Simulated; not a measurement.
# Simulated STM of 1T-VSe2, 3 layers, AB

Wanted: filled- and empty-state images of 1T-VSe2, 3 layers, AB.

Main program and level: unnamed code; plane-wave DFT, PBE-D3(BJ), built-in PAW, in the first sound run; inputs show where later runs differ.

## Step 1: The structure

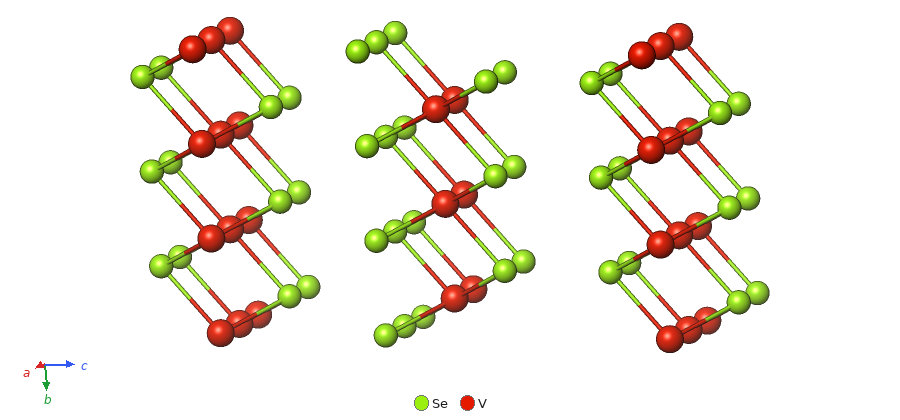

Start, viewed from the side, with the c axis across the page; selenium green, vanadium red. 2×3×1 cells are drawn. Bonds to atoms that aren't drawn are left out. Some periodic images of atoms are drawn too.

The cell holds 9 atoms: 6 Se and 3 V. Its edges and angles: a = 3.330 Å, b = 3.330 Å, c = 64.375 Å, α = 90.0°, β = 90.0°, γ = 120.0°. Vacuum lies along c.

## Step 2: Relaxation

The starting cell is a guess, so the in-plane lattice and the atoms are relaxed first, with the slab cut off from its images along the normal.

input.yaml reads:

```yaml
crystal:
  lattice:
    - [3.33, 0.0, 0.0]
    - [-1.665, 2.8838645946, 0.0]
    - [0.0, 0.0, 64.3753006658]
  atoms:
    - { symbol: Se, position: [0.6666666667, 0.3333333333, 0.3704837065] }
    - { symbol: V, position: [0.0, 0.0, 0.3976040994], spin: 1.0 }
    - { symbol: Se, position: [0.3333333333, 0.6666666667, 0.4247244922] }
    - { symbol: Se, position: [0.0, 0.0, 0.4728796071] }
    - { symbol: V, position: [0.3333333333, 0.6666666667, 0.5], spin: -1.0 }
    - { symbol: Se, position: [0.6666666667, 0.3333333333, 0.5271203929] }
    - { symbol: Se, position: [0.6666666667, 0.3333333333, 0.5752755078] }
    - { symbol: V, position: [0.0, 0.0, 0.6023959006], spin: 1.0 }
    - { symbol: Se, position: [0.3333333333, 0.6666666667, 0.6295162935] }
  periodic: [true, true, false]
magnetization:
  spin_polarized: true
kpoints:
  mp_grid: { grid: [10, 10, 1] }
hamiltonian:
  xc: pbe
  dispersion: d3bj
scf:
  occupations: { method: fermi_dirac, width: 0.05 }
  convergence: { dr2_threshold: 1.0e-09 }
relax:
  f_tol: 0.015
  max_steps: 90
  cell: {}
output:
  write_potential: true
  write_density: true
  volumetric_format: npy
```

Launch:

```console
> dft run input.yaml --threads 4 --pin off --max-ram 12288MiB --backend cpu --events-out ev --progress --plain --runs-dir out
```

Numbers of over 12 decimals in the logs are rounded to 6 here.

The program printed:

```text
Warning: relax.cell: scf.convergence.dr2_threshold = 1e-9 eV is looser than the 1.26480584204e-10 eV advised for a relaxation that steers and ends on the stress (1e-10 eV for each atom of the cell: 9, times the square of relax.cell.stress_2d_tol = 0.05 N/m over 26.7 Å (the atoms' height at the walk's start and 5 Å past either face), 1.874e-2 GPa, over a crystal's default 0.05). What an SCF threshold leaves in a stress goes as its square root, and in the free energy as the threshold itself, and one threshold admits the most on a small cell: [figures from the program's tests cut] Set scf.convergence.dr2_threshold to 1.26480584204e-10 eV or tighter. [rest of the remark cut]
Engine: dft, aarch64-unknown-linux-gnu
Pseudopotentials: kind: paw
Pseudopotential: Se, paw, valence charge 16, recommended cutoff 420 eV (normal), Se.paw
Pseudopotential: V, paw, valence charge 13, recommended cutoff 420 eV (normal), V.paw
Functional definition: PBE
  parameter kappa = 0.804
  parameter beta = 0.066725
  exchange = pbe_x(kappa = kappa, mu = beta*pi^2/3)
  correlation = pbe_c(beta = beta)
Crystal: 9 atoms, lattice volume = 618.213 Å³
Basis set: ecut = 420 eV, 12239 PW (Γ), exchange–correlation on 48×48×864 points (8 copies of the dense FFT grid, shifted against one another)
Bands: 83, of which v1, the nominal top of the filled ones, is band 68 counted from 1 (67 counted from 0)
Symmetry: 6 space group operations
Space group: P3m1 (ITA 156), of the structure as read, at distance tolerance 8.5e-5 Å
Magnetic group: BNS 156.49 (UNI 1279), of the structure as read, at distance tolerance 8.5e-5 Å
k-points: 14 of 100 (time reversal used)
Non-local potential: Se, projectors of the file, l = 0: 2, l = 1: 2, l = 2: 3, l = 3: 1
Non-local potential: V, projectors of the file, l = 0: 3, l = 1: 2, l = 2: 3, l = 3: 1
PAW form: soft (Blöchl's): semilocal exchange-correlation on the pseudo side does not see the compensation charge
PAW one-centre angular grid: Se, 590 points (default); XC on 64 Gauss nodes
PAW one-centre angular grid: V, 590 points (default); XC on 64 Gauss nodes
Initial density: superposition of atomic densities (neutral atoms: chi_scale 0, normalization atom)
Starting moments: Σ|m| = 3 μB on 3 of 9 sites
Initial wavefunctions: pseudopotential atomic-orbital guess
Functional: x = pbe(κ = 0.804, μ = 0.219515), c = pbe(β = 0.066725)
iter 1 solved again at ethr=3.06e-3 eV; its pass at ethr=3.10e-3 eV (dr2=4.13e0 eV) is discarded
SCF iter   1: F=—  HF=-41561.858386 eV  |F-HF|=—  |Δ(HF+E_count)|=         —  Δρ=1.26e-2 (↑1.26e-2 ↓1.15e-2)  dr2=4.14e0  dr2_m=8.32e-2  M=0.757 μB ∫|m|=2.974 μB  β_m=0.30  ethr=3.06e-3  ⟨swp⟩=2.4  Hψ=14385  notcnv=0
Mixer restart at iter 1: flushing history
preconditioner: auto → LDOS  [metal: Δε(μ)=0.059 eV  Ē_g=7.458 eV  σ=0.050 eV  W_gap=0.28  n_scr=42 (ndim 8)  ℏωp=10.7 eV  f_vac=0.684  D(μ)=4.97/eV (n_scr^D=24)]
spin=Collinear: LDOS preconditioning applied to the charge; magnetization (m = ρ↑ − ρ↓) channel mixes plain (no charge-response kernel on spin).
SCF iter   2: F=—  HF=-41560.594904 eV  |F-HF|=—  |Δ(HF+E_count)|=    1.26e0  Δρ=7.09e-3 (↑7.09e-3 ↓6.75e-3)  dr2=1.11e0  dr2_m=3.42e-2  M=0.771 μB ∫|m|=3.034 μB  β_m=0.42  ethr=3.06e-3  ⟨swp⟩=3.4  Hψ=3885  notcnv=0  defer=2
SCF iter   3: F=—  HF=-41560.313556 eV  |F-HF|=—  |Δ(HF+E_count)|=   2.81e-1  Δρ=2.54e-3 (↑2.39e-3 ↓2.54e-3)  dr2=1.05e-1  dr2_m=6.74e-3  M=0.780 μB ∫|m|=3.095 μB  β_m=0.57  ethr=8.21e-4  ⟨swp⟩=3.8  Hψ=3922  notcnv=0  defer=18
SCF iter   4: F=—  HF=-41560.352078 eV  |F-HF|=—  |Δ(HF+E_count)|=         —  Δρ=7.80e-4 (↑6.56e-4 ↓7.80e-4)  dr2=2.24e-3  dr2_m=1.73e-3  M=0.807 μB ∫|m|=3.198 μB  β_m=0.57  ethr=7.74e-5  ⟨swp⟩=3.2  Hψ=4146  notcnv=0  defer=30
SCF iter   5: F=—  HF=-41560.356290 eV  |F-HF|=—  |Δ(HF+E_count)|=   4.21e-3  Δρ=5.73e-4 (↑5.73e-4 ↓5.57e-4)  dr2=3.53e-4  dr2_m=1.56e-3  M=0.817 μB ∫|m|=3.259 μB  β_m=0.78  ethr=1.66e-6  ⟨swp⟩=3.0  Hψ=4298  notcnv=0  defer=30
SCF iter   6: F=—  HF=-41560.357595 eV  |F-HF|=—  |Δ(HF+E_count)|=         —  Δρ=1.81e-4 (↑1.71e-4 ↓1.81e-4)  dr2=1.06e-4  dr2_m=1.65e-4  M=0.825 μB ∫|m|=3.332 μB  β_m=0.78  ethr=2.61e-7  ⟨swp⟩=3.1  Hψ=5021  notcnv=0  defer=33
SCF iter   7: F=—  HF=-41560.357642 eV  |F-HF|=—  |Δ(HF+E_count)|=   4.68e-5  Δρ=6.69e-5 (↑6.69e-5 ↓5.90e-5)  dr2=1.28e-5  dr2_m=2.08e-5  M=0.828 μB ∫|m|=3.358 μB  β_m=0.89  ethr=7.84e-8  ⟨swp⟩=3.0  Hψ=4227  notcnv=0  defer=35
SCF iter   8: F=—  HF=-41560.357650 eV  |F-HF|=—  |Δ(HF+E_count)|=   7.45e-6  Δρ=2.32e-5 (↑2.20e-5 ↓2.32e-5)  dr2=1.79e-5  dr2_m=1.56e-6  M=0.829 μB ∫|m|=3.366 μB  β_m=0.72  ethr=9.50e-9  ⟨swp⟩=3.0  Hψ=4990  notcnv=0  defer=36
SCF iter   9: F=—  HF=-41560.357646 eV  |F-HF|=—  |Δ(HF+E_count)|=   4.01e-6  Δρ=5.04e-6 (↑5.04e-6 ↓4.79e-6)  dr2=1.69e-7  dr2_m=1.13e-7  M=0.829 μB ∫|m|=3.368 μB  β_m=0.84  ethr=9.50e-9  ⟨swp⟩=3.0  Hψ=3810  notcnv=0  defer=36
SCF iter  10: F=—  HF=-41560.357646 eV  |F-HF|=—  |Δ(HF+E_count)|=   2.53e-7  Δρ=1.93e-6 (↑1.93e-6 ↓1.34e-6)  dr2=5.62e-8  dr2_m=8.90e-9  M=0.829 μB ∫|m|=3.369 μB  β_m=0.76  ethr=1.25e-10  ⟨swp⟩=3.6  Hψ=5362  notcnv=0  defer=36
SCF iter  11: F=—  HF=-41560.357646 eV  |F-HF|=—  |Δ(HF+E_count)|=   4.38e-9  Δρ=9.54e-7 (↑9.54e-7 ↓7.14e-7)  dr2=6.64e-9  dr2_m=3.30e-9  M=0.829 μB ∫|m|=3.369 μB  β_m=0.88  ethr=4.16e-11  ⟨swp⟩=2.9  Hψ=4171  notcnv=0  defer=36
SCF iter  12: F=—  HF=-41560.357646 eV  |F-HF|=—  |Δ(HF+E_count)|=   2.12e-8  Δρ=4.24e-7 (↑4.24e-7 ↓3.84e-7)  dr2=1.88e-9  dr2_m=8.01e-10  M=0.829 μB ∫|m|=3.369 μB  β_m=0.94  ethr=4.92e-12  ⟨swp⟩=3.2  Hψ=4559  notcnv=0  defer=36
SCF iter  13: F=-41560.357646 eV  HF=-41560.357646 eV  |F-HF|=3.17e-9  |Δ(HF+E_count)|=   1.52e-9  Δρ=1.08e-7 (↑1.06e-7 ↓1.08e-7)  dr2=5.74e-10  dr2_m=1.94e-11  M=0.829 μB ∫|m|=3.369 μB  ethr=1.00e-12  ⟨swp⟩=7.6  Hψ=14866  notcnv=0
SCF 1 converged in 13 iterations: F = -41560.357646 eV  dr2 = 5.74e-10
  greatest PAW one-centre occupation: 1.000 electrons in one spin orbital (limit 2), on the Se atom at site 5 (counted from 0), in its partial waves of l = 2
relax step   1: F+E_penalty+E_count = -41560.35764590 eV  Δ(F+E_penalty+E_count) = +0.000e0 eV  max|allowed force component| = 2.107e0 eV/Å  Δτ_max = 0.0000 Å  P = -13.090 N/m  Ω = 618.213 Å³  fix = [c, alpha, beta]  reactions: c -0.000 N/m  (13 SCF iters, accepted)
Crystal: 9 atoms, lattice volume = 610.737 Å³
Basis set: ecut = 420 eV, 12131 PW (Γ), exchange–correlation on 48×48×864 points (8 copies of the dense FFT grid, shifted against one another)
Initial density: handed on by an earlier stage of this run
[...]
relax step   4: F+E_penalty+E_count = -41561.45976617 eV  Δ(F+E_penalty+E_count) = -6.707e-3 eV  max|allowed force component| = 2.317e-2 eV/Å  Δτ_max = 0.0847 Å  P = +0.276 N/m  Ω = 598.177 Å³  energy of the carried Pulay correction = +8.364e-4 eV  fix = [c, alpha, beta]  reactions: c +0.000 N/m  (13 SCF iters, accepted)
[...]
relax step   5: F+E_penalty+E_count = -41561.46010265 eV  Δ(F+E_penalty+E_count) = -3.365e-4 eV  max|allowed force component| = 2.245e-3 eV/Å  Δτ_max = 0.0152 Å  P = -0.019 N/m  Ω = 599.836 Å³  energy of the carried Pulay correction = +7.661e-4 eV  fix = [c, alpha, beta]  reactions: c -0.000 N/m  (11 SCF iters, accepted)
Initial wavefunctions: pseudopotential atomic-orbital guess (no wavefunctions were taken with the density)
iter 1 solved again at ethr=1.03e-6 eV; its pass at ethr=3.10e-3 eV (dr2=1.39e-3 eV) is discarded
SCF iter   1: F=—  HF=-41561.459188 eV  |F-HF|=—  |Δ(HF+E_count)|=         —  Δρ=1.01e-5 (↑1.01e-5 ↓9.74e-6)  dr2=1.19e-6  dr2_m=1.26e-8  M=0.522 μB ∫|m|=1.676 μB  β_m=0.65  ethr=1.03e-6  ⟨swp⟩=5.8  Hψ=19119  notcnv=0
eigensolver tolerance schedule: the retry pair's looser diagonalisation over-reported the residual by 1161.19 of it (diagonalisation noise at 0.62 of the residual, at the tolerance the schedule requests for it); recorded, not acted on — ethr = c·dr2/N_el stays at c = 1.0e-1
preconditioner: auto → LDOS  [metal: Δε(μ)=0.016 eV  Ē_g=7.588 eV  σ=0.050 eV  W_gap=0.08  n_scr=34 (ndim 8)  ℏωp=10.8 eV  f_vac=0.697  D(μ)=6.08/eV (n_scr^D=26)]
spin=Collinear: LDOS preconditioning applied to the charge; magnetization (m = ρ↑ − ρ↓) channel mixes plain (no charge-response kernel on spin).
SCF iter   2: F=—  HF=-41561.459208 eV  |F-HF|=—  |Δ(HF+E_count)|=   2.04e-5  Δρ=5.86e-6 (↑5.86e-6 ↓5.45e-6)  dr2=5.05e-7  dr2_m=5.42e-9  M=0.522 μB ∫|m|=1.676 μB  β_m=0.48  ethr=8.83e-10  ⟨swp⟩=4.4  Hψ=6075  notcnv=0
SCF iter   3: F=—  HF=-41561.459208 eV  |F-HF|=—  |Δ(HF+E_count)|=   8.49e-8  Δρ=2.52e-6 (↑2.49e-6 ↓2.52e-6)  dr2=1.05e-7  dr2_m=2.70e-10  M=0.522 μB ∫|m|=1.676 μB  β_m=0.56  ethr=3.74e-10  ⟨swp⟩=3.8  Hψ=4984  notcnv=0
SCF iter   4: F=—  HF=-41561.459208 eV  |F-HF|=—  |Δ(HF+E_count)|=   1.44e-7  Δρ=4.86e-7 (↑4.75e-7 ↓4.86e-7)  dr2=1.32e-9  dr2_m=2.57e-10  M=0.522 μB ∫|m|=1.676 μB  β_m=0.62  ethr=7.76e-11  ⟨swp⟩=2.0  Hψ=3109  notcnv=0
SCF iter   5: F=—  HF=-41561.459208 eV  |F-HF|=—  |Δ(HF+E_count)|=   6.99e-8  Δρ=2.55e-7 (↑2.38e-7 ↓2.55e-7)  dr2=2.37e-10  dr2_m=1.51e-10  M=0.522 μB ∫|m|=1.676 μB  β_m=0.81  ethr=1.00e-12  ⟨swp⟩=4.0  Hψ=5487  notcnv=0
SCF iter   6: F=-41561.459208 eV  HF=-41561.459208 eV  |F-HF|=1.63e-9  |Δ(HF+E_count)|=   2.67e-8  Δρ=7.74e-8 (↑3.79e-8 ↓7.74e-8)  dr2=1.21e-10  dr2_m=6.31e-12  M=0.522 μB ∫|m|=1.676 μB  ethr=1.00e-12  ⟨swp⟩=13.0  Hψ=15737  notcnv=0
SCF 6 converged in 6 iterations: F = -41561.459208 eV  dr2 = 1.21e-10
relax step   6: F+E_penalty+E_count = -41561.45920815 eV  Δ(F+E_penalty+E_count) = +8.945e-4 eV  max|allowed force component| = 2.248e-3 eV/Å  Δτ_max = 0.0000 Å  P = -0.010 N/m  Ω = 599.836 Å³  fix = [c, alpha, beta]  reactions: c -0.000 N/m  stress off target by 1.02e-2 N/m on what of the cell is left free  SCF on the basis re-selected at this cell (its energy is not comparable with the rows above)  (6 SCF iters)
basis re-selected at this cell: Δ(F+E_penalty+E_count) = +8.945e-4 eV, ΔP = +0.009 N/m vs the last step (what re-selecting the basis moved, of the pressure what is left beyond the Pulay correction that the steps carried, after the strain that the cell walked since its last selection, with what the two solves' SCF thresholds leave and, on support functions, any second-order correction that the steps lacked; it is no m [...]
WARN: The output density's exchange-correlation potential varies sharply where the density is thin. Do not read a vacuum level from v_tot or v_xc, or from such a field of the output density. On a cell that repeats whose density bears no net charge and no dipole along the vacuum's axis use v_es (v_loc + v_h of the components); under efield.dipole_correction with no amplitude use v_es + v_field, which holds any externa [...]
SCF converged after 6 iterations
Magnetization: 0.5217 μB (67.7609 up, 67.2391 down)
Absolute magnetization: 1.6690 μB (∫|ρ↑−ρ↓|, with the PAW one-centre terms)
Spin contamination: 0.3596 ħ² per cell (⟨S²⟩ above its minimum at these occupations)
Per-site moments (μB) at R_I (Å): [(-0.024934, 1.021436), (0.418937, 1.017700), (-0.020371, 1.017700), (0.021154, 1.018643), (-0.357040, 1.018643), (0.022090, 1.018801), (-0.020936, 1.017726), (0.427403, 1.017726), (-0.025580, 1.021440)]
Free energy (F): -41561.459208 eV
Harris-Foulkes:  -41561.459208 eV  (|F-HF|=1.63e-9)
Internal energy: -41561.410408 eV  (E = F + TS)
E sigma→0 (E₀):  -41561.434808 eV
Entropy (-TS):   -0.048800 eV (-5.422 meV/atom)
Fermi energy:    -4.944661 eV
--- Per-component energies (eV) ---
  E_band       = -4884.076545
  E_kinetic    = 1723.276727
  E_local      = -1756876.074582  (includes V_loc(G=0)·N_el)
  E_nonlocal   = -3710.636823
  E_hartree    = 877173.750835
  E_xc         = -1019.328880
  E_vxc        = -1088.853728  (∫ρ·V_xc dr)
  E_paw        = -14805.824719  (= ΣΔE_a)
  E_vpaw       = 720.717349  (= ΣTr[D̂ρ^β])
  E_aug_tail   = -0.002677  (compensation charges beyond the density's cutoff)
  E_ewald      = 855957.039755
  E_disp       = -3.610045  (pairwise vdW)
  E_smearing   = -0.048800  (= −TS)
  E_closure    = -0.000000  (closes the sum)
  Σ components = -41561.459208   (vs F -41561.459208, Δ=0.00e0)
--- Forces (eV/Å), atoms counted from 1 ---
  atom   1  Se    -0.00000000     0.00000000    -0.00034960
  atom   2  V      0.00000000    -0.00000000     0.00060593
  atom   3  Se     0.00000000    -0.00000000     0.00160108
  atom   4  Se    -0.00000000     0.00000000    -0.00091938
  atom   5  V     -0.00000000     0.00000000     0.00169327
  atom   6  Se     0.00000000    -0.00000000     0.00047206
  atom   7  Se    -0.00000000     0.00000000    -0.00107250
  atom   8  V     -0.00000000     0.00000000    -0.00224769
  atom   9  Se     0.00000000    -0.00000000     0.00021698
  max |Σ_I F_I| component: 1.61e-7 eV/Å
--- 2D stress c σ (N/m, compression-positive) ---
       -0.010158       0.000000      -0.000000
        0.000000      -0.010158      -0.000000
       -0.000000      -0.000000      -0.000000
  P = ½ c Tr σ = -0.0102 N/m
--- Band table (eV; the first three rows and the last of 28) ---
  k-point 0 ↑: bands = [... 64 lower, -5.2298, -5.0338, -4.8121, -4.8121, -4.5166, -4.0025, -4.0025, -3.9107, ... 11 higher]
  k-point 1 ↑: bands = [... 64 lower, -5.4790, -5.2885, -5.1680, -5.1291, -4.7392, -4.1489, -4.0571, -3.8248, ... 11 higher]
  k-point 2 ↑: bands = [... 64 lower, -5.8573, -5.6399, -5.4286, -5.3622, -4.9869, -4.2089, -4.1272, -3.7846, ... 11 higher]
  k-point 13 ↓: bands = [... 64 lower, -7.5716, -7.3346, -4.4068, -4.3732, -4.0820, -3.9909, -3.9832, -3.9737, ... 11 higher]
  the weakly bound empty levels are not read free of the cell's end (no_gap_told)
--- Relaxed structure (5 steps of the walk, 5 accepted, 1 SCFs on fresh bases) ---
  F+E_penalty+E_count = -41561.45920815 eV   max|allowed force component| = 2.248e-3 eV/Å   (the final SCF, on the basis selected at the relaxed cell)
  cell:  # Å, volume = 599.8359 Å³
    - [3.280132, 0.0, 0]
    - [-1.640066, 2.840677, 0]
    - [0, 0, 64.3753006658]
  atoms:
    - { symbol: Se, position: [0.666667, 0.333333, 0.376576] }
    - { symbol: V, position: [5.372105342604203e-18, 0, 0.401359] }
    - { symbol: Se, position: [0.333333, 0.666667, 0.425922] }
    - { symbol: Se, position: [2.06826953103122e-19, 0, 0.473024] }
    - { symbol: V, position: [0.333333, 0.666667, 0.497643] }
    - { symbol: Se, position: [0.666667, 0.333333, 0.522271] }
    - { symbol: Se, position: [0.666667, 0.333333, 0.576431] }
    - { symbol: V, position: [-2.003127479594167e-18, 0, 0.600996] }
    - { symbol: Se, position: [0.333333, 0.666667, 0.625778] }
```

Wall time 5.7 min (4 threads of Arm Neoverse V2, shared host); peak memory 2 GiB; 22 min of CPU time.

Relaxation path:

| step | energy less that of the first step (eV) | largest force component (eV/Å) | volume (Å³) |
| --- | --- | --- | --- |
| 1 | 0.0000 | 2.1069 | 618.21 |
| 2 | -1.0581 | 0.1155 | 610.74 |
| 3 | -1.0954 | 0.1327 | 602.56 |
| 4 | -1.1021 | 0.0232 | 598.18 |
| 5 | -1.1025 | 0.0022 | 599.84 |
| 6* | -1.1016 | 0.0022 | 599.84 |

Relaxation steps marked * repeat the geometry before them on a plane-wave basis chosen anew for their cell, so energy and pressure can jump there.

Forces are held to the 6 operations that the run works with; a distortion that breaks them can't arise in this run.

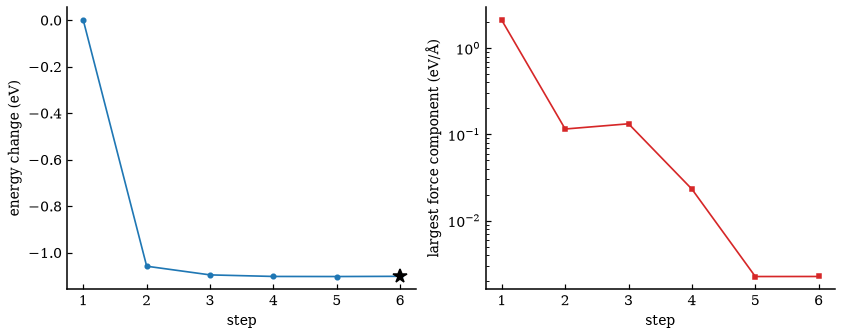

Energy and largest force along the relaxation. Stars mark steps on a basis chosen anew.

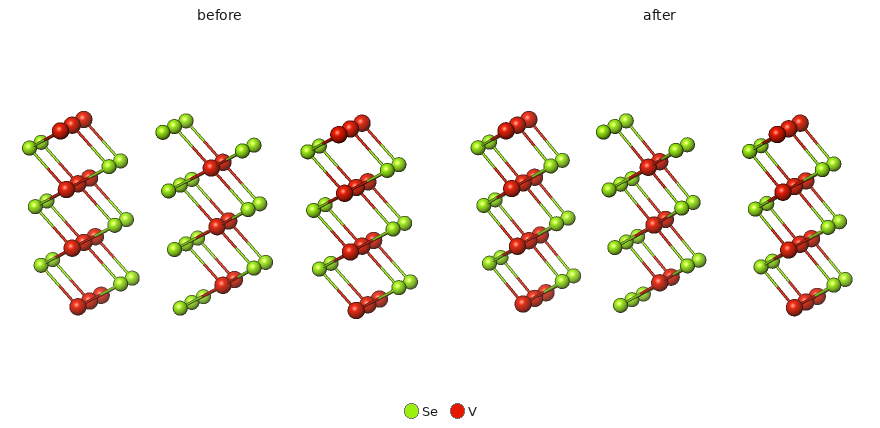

Before and after, at one scale. Bonds to atoms that aren't drawn are left out.

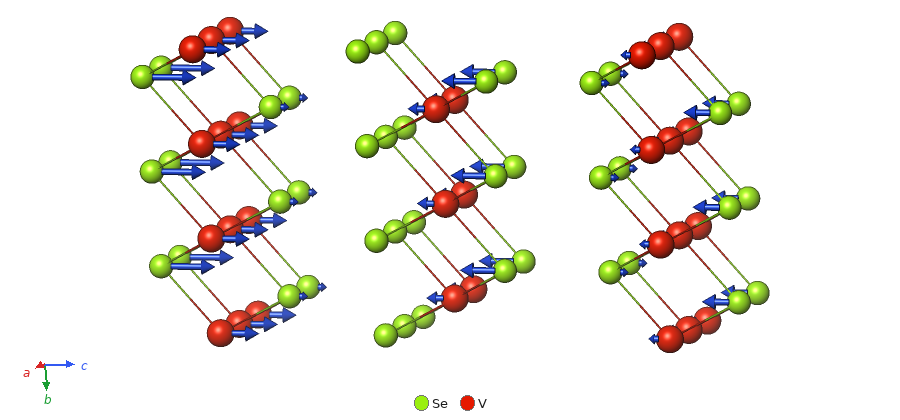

Displacements in the relaxation, exaggerated, measured against the changing cell; the longest in the cell stands for 0.39 Å. Bonds to atoms that aren't drawn are left out. 2×3×1 cells are drawn. Some periodic images of atoms are drawn too.

| cell as run | before | after | change |
| --- | --- | --- | --- |
| a (Å) | 3.330 | 3.280 | -1.5 % |
| b (Å) | 3.330 | 3.280 | -1.5 % |

The atoms that moved most (Å, along periodic axes as changes of fractional coordinates times the final cell, across vacuum about the mean position):

| atom | dx | dy | dz | length |
| --- | --- | --- | --- | --- |
| Se1 | 0.000 | 0.000 | 0.392 | 0.392 |
| Se6 | 0.000 | 0.000 | -0.312 | 0.312 |
| V2 | 0.000 | 0.000 | 0.242 | 0.242 |
| Se9 | 0.000 | 0.000 | -0.241 | 0.241 |
| V5 | 0.000 | 0.000 | -0.152 | 0.152 |
| V8 | 0.000 | 0.000 | -0.090 | 0.090 |
| Se3 | 0.000 | 0.000 | 0.077 | 0.077 |
| Se7 | 0.000 | 0.000 | 0.074 | 0.074 |

Final coordinates:

```cif
data_structure
_symmetry_space_group_name_H-M 'P 1'
_symmetry_Int_Tables_number 1
_cell_length_a 3.2801
_cell_length_b 3.2801
_cell_length_c 64.3753
_cell_angle_alpha 90.000
_cell_angle_beta 90.000
_cell_angle_gamma 120.000
_cell_volume 599.84
loop_
_atom_site_label
_atom_site_type_symbol
_atom_site_fract_x
_atom_site_fract_y
_atom_site_fract_z
_atom_site_occupancy
Se1 Se 0.66667 0.33333 0.37658 1
V2 V 0.00000 0.00000 0.40136 1
Se3 Se 0.33333 0.66667 0.42592 1
Se4 Se 0.00000 0.00000 0.47302 1
V5 V 0.33333 0.66667 0.49764 1
Se6 Se 0.66667 0.33333 0.52227 1
Se7 Se 0.66667 0.33333 0.57643 1
V8 V 0.00000 0.00000 0.60100 1
Se9 Se 0.33333 0.66667 0.62578 1
```

This step gave:

```
energy at zero smearing : -41561.4348 eV
total moment            : 0.5217 μB
```

(Continued in part 2 of 3.)

[Logs are printed without paths, hosts, clocks, repeated set-up lines and the standing remarks that a program may print on its own settings, such as how far it seeks lower states.]

[Hosts, paths, dates, database ids (printed as entryN), source tags and the programs' standing remarks are cut or masked in the printed files.]
